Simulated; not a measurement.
**Run report: BSiHBrCl, single-point calculation**

- system: BSiHBrCl, SMILES [SiH]Br.[B]Cl
- method: SVWN5/def2-SVP, RKS

The geometry comes from this level: GFN2-xTB.

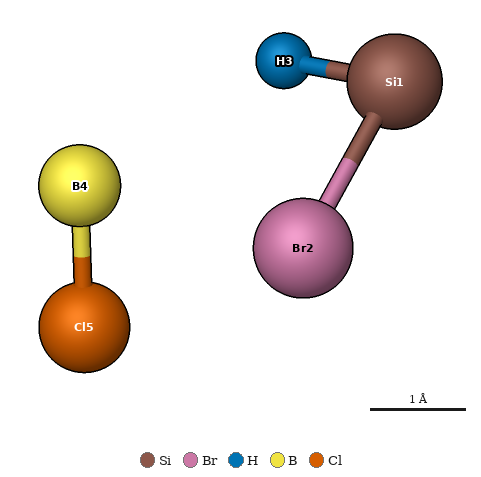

Fig. 1: The input geometry (ball-and-stick view, seen at a tilt; atoms are numbered from 1 in the order of the input). Bond lengths as drawn: Br–Si 2.28 Å, B–Cl 1.58 Å and H–Si 1.48 Å.

### Input file
```yaml
crystal:
  periodic: [false, false, false]
  atoms:
    - symbol: Si
      position_ang: [0.826320, 1.226030, 1.551180]
    - symbol: Br
      position_ang: [1.955890, 0.580970, -0.319450]
    - symbol: H
      position_ang: [-0.261480, 0.240200, 1.356550]
    - symbol: B
      position_ang: [-1.103550, -1.299260, -0.571200]
    - symbol: Cl
      position_ang: [-1.417180, -0.747940, -2.017090]
basis:
  gaussian: {orbitals: def2-SVP}
hamiltonian: {xc: {name: SVWN5}}
```

Machine: 1 thread of Intel Xeon @ 2.50GHz (Skylake/Cascade Lake), 189 GiB of memory available, shared host.

Launch command:
```bash
dft run in.yaml --threads 1 --pin off --max-ram 2610MiB --events-out events.jsonl --progress --plain --runs-dir runs
```

### Log
```
Functional definition: SVWN5
  name "SVWN5"
  exchange = slater_x
  correlation = vwn5_c
948 factors; their error is unknown
mean field evaluation 1: about -90942.4169 eV, gradient 2.7e1 eV
mean field evaluation 2: about -90910.5023 eV, gradient 6.2e1 eV
mean field evaluation 4: about -90942.6959 eV, gradient 1.9e1 eV
mean field evaluation 8: about -90944.7164 eV, gradient 1.0e0 eV
mean field evaluation 16: about -90944.6257 eV, gradient 2.6e-4 eV
mean field -90944.62570482 eV, -3342.1533501708 hartree, gradient 4.9e-5 eV, S^2 0.000000; 0 other end points of the search recorded, 0 dependent functions left out
reference -90944.62573635 eV, -3342.1533513295 hartree; 36, 36 occupied and 51, 51 virtual orbitals, 948 factors
Total energy: -90944.62573635 eV, -3342.1533513295 hartree
```

### Summary

```tsv
quantity	value
outcome	converged
total energy	−3342.153351 hartree
basis functions	87
SCF solution under orbital rotations	stable
wall time	1.8 s
peak memory	0.12 GiB
```
